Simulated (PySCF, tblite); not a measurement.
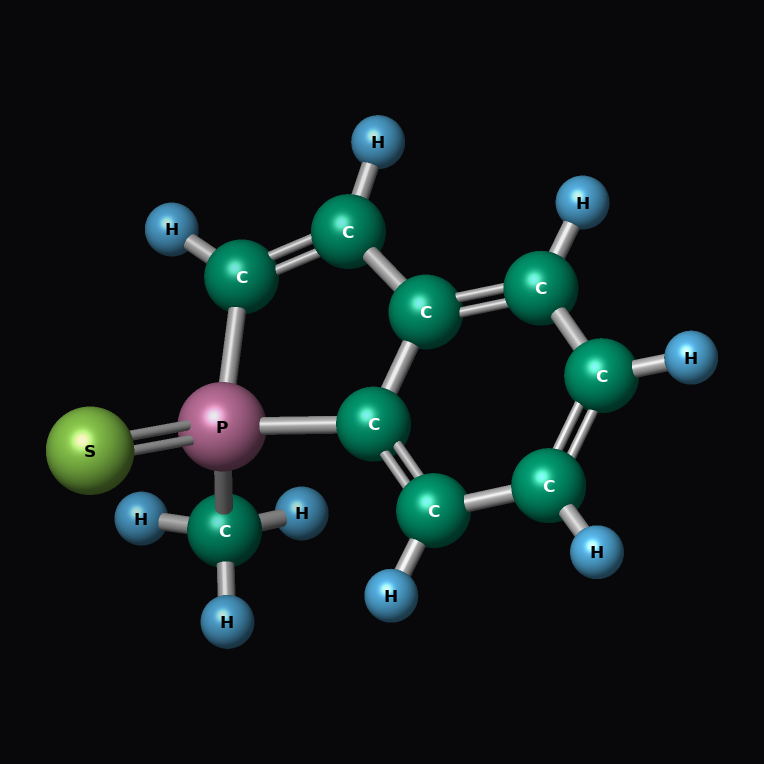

Multiple sticks mark multiple bonds (one Kekulé form).

Computed geometry: GFN2-xTB optimisation. A GFN2-xTB frequency run at this geometry shows a minimum.

Description:

The molecule is C₉H₉PS. SMILES: `C[P@]1(=S)C=Cc2ccccc21`. Independent rings (smallest set): 1 of 5 members, 1 of 6 members, 1 of them aromatic. Among its groups: alkene. This geometry has C1 symmetry. Coordination, clear cases only: 1 C tetrahedral; 8 C trigonal planar.

The parts below concern this one geometry. Atoms keep their numbers from picture to picture.

Geometry

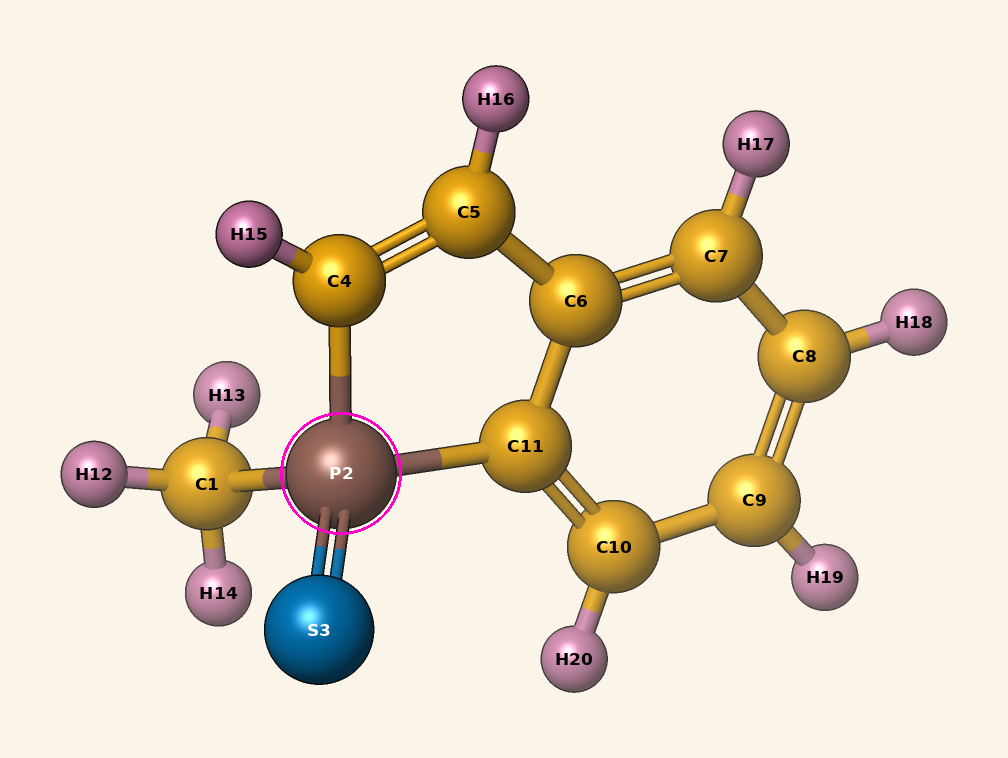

Atoms fade into the background with distance from the viewer. Circles mark the stereogenic atoms. A GFN2-xTB frequency run at this geometry shows a minimum.

**Assign CIP descriptors.**

P2: S (priorities S3 > C11 > C4 > C1).

Electronic properties

A GFN2-xTB frequency run at this geometry shows a minimum. Level of theory: PBE0/pcSseg-1, gas phase (PySCF 2.14.0).

**Give the HOMO energy (Kohn–Sham orbital) at this level.**

−6.40 eV.

**Estimate the HOMO–LUMO gap.**

4.48 eV.

**What is the dipole moment?**

4.86 D.

Charges

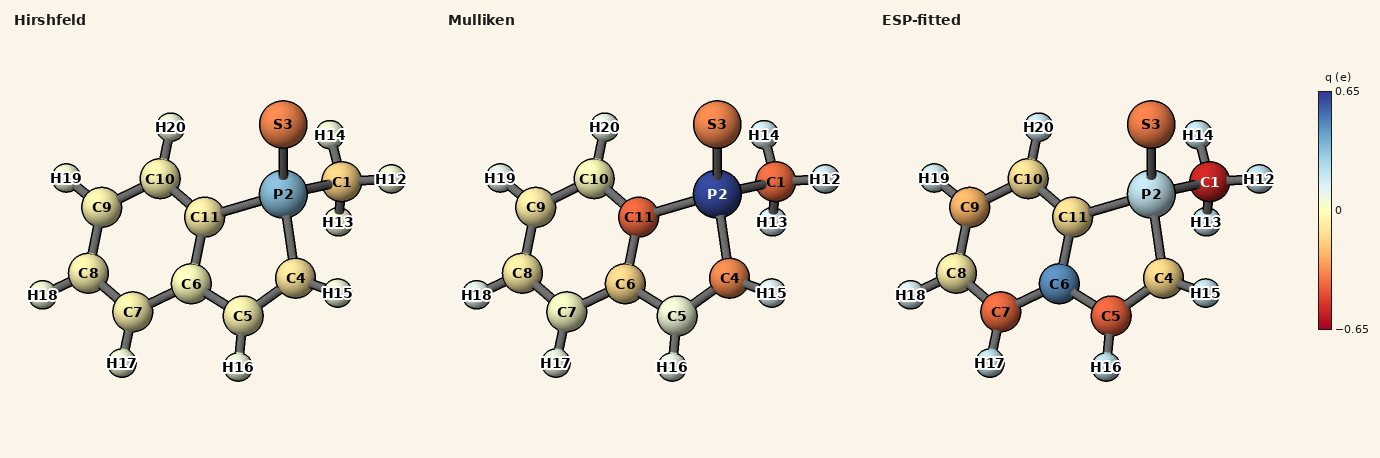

Atomic charges of one calculation by 3 schemes, on one colour scale. A GFN2-xTB frequency run at this geometry shows a minimum. Level of theory: PBE0/pcSseg-1 (PySCF 2.14.0).

**Which scheme gives the most polar picture (largest mean size of the charges)?**

The ESP-fitted charges are the largest in size here, and the Hirshfeld charges the smallest.

**On which atom do the schemes disagree most?**

On C6 (from −0.14 to 0.45 e).

List the charges (e), one line for each set of equivalent atoms.

```csv
atom,Hirshfeld,Mulliken,ESP-fitted
C1,−0.16,−0.38,−0.53
P2,0.34,0.61,0.20
S3,−0.33,−0.33,−0.35
C4,−0.10,−0.32,−0.14
C5,−0.03,0.05,−0.40
C6,0.00,−0.14,0.45
C7,−0.04,0.02,−0.38
C8,−0.04,−0.07,−0.05
C9,−0.04,−0.06,−0.23
C10,−0.04,−0.01,−0.10
C11,−0.05,−0.39,−0.11
H12,0.06,0.16,0.20
H13,0.05,0.15,0.19
H14,0.05,0.16,0.19
H15,0.06,0.13,0.19
H16,0.06,0.08,0.21
H17,0.05,0.07,0.19
H18,0.06,0.10,0.15
H19,0.05,0.10,0.16
H20,0.06,0.09,0.18
```

Bond orders

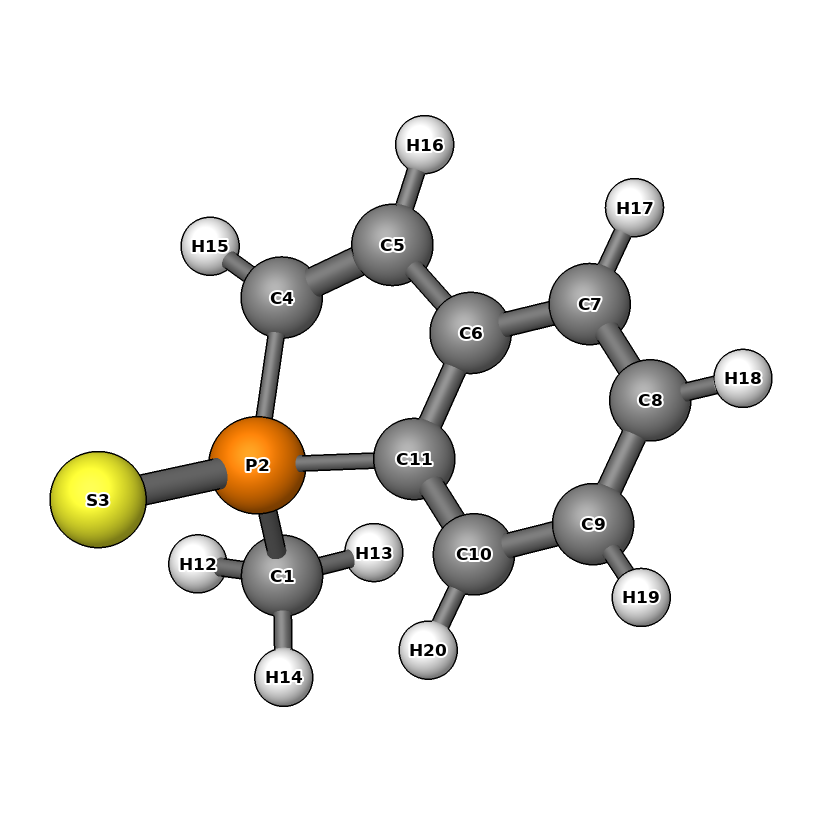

The thickness of each stick grows with its Mayer bond order. A GFN2-xTB frequency run at this geometry shows a minimum. Computed with PBE0/pcSseg-1 (PySCF 2.14.0).

List the Mayer bond orders of C1–P2, P2–S3, P2–C4, P2–C11, C4–C5, C5–C6, C6–C7, C6–C11, C7–C8, C8–C9, C9–C10, C10–C11 (bonds between heavy atoms, one of each equivalent set).

| bond | Mayer order | length (Å) |
| --- | --- | --- |
| C1–P2 | 0.99 | 1.839 |
| P2–S3 | 1.81 | 1.940 |
| P2–C4 | 0.85 | 1.817 |
| P2–C11 | 0.80 | 1.820 |
| C4–C5 | 1.78 | 1.338 |
| C5–C6 | 1.06 | 1.454 |
| C6–C7 | 1.38 | 1.386 |
| C6–C11 | 1.36 | 1.404 |
| C7–C8 | 1.43 | 1.387 |
| C8–C9 | 1.45 | 1.386 |
| C9–C10 | 1.42 | 1.389 |
| C10–C11 | 1.48 | 1.379 |

Mulliken values depend strongly on the basis set and can even reverse the polarity of a bond. The geometry is semi-empirical. Around P such bond lengths and angles can be off by a tenth of an ångström or more and by several degrees, and values that hang on the shape move with them.

Wall-clock times with 20 atoms in the input: PBE0/pcSseg-1 NMR shielding in PySCF, 79 s, on one thread of Arm Neoverse V1. The times give a sense of scale. The hosts were shared, so the times are rough.
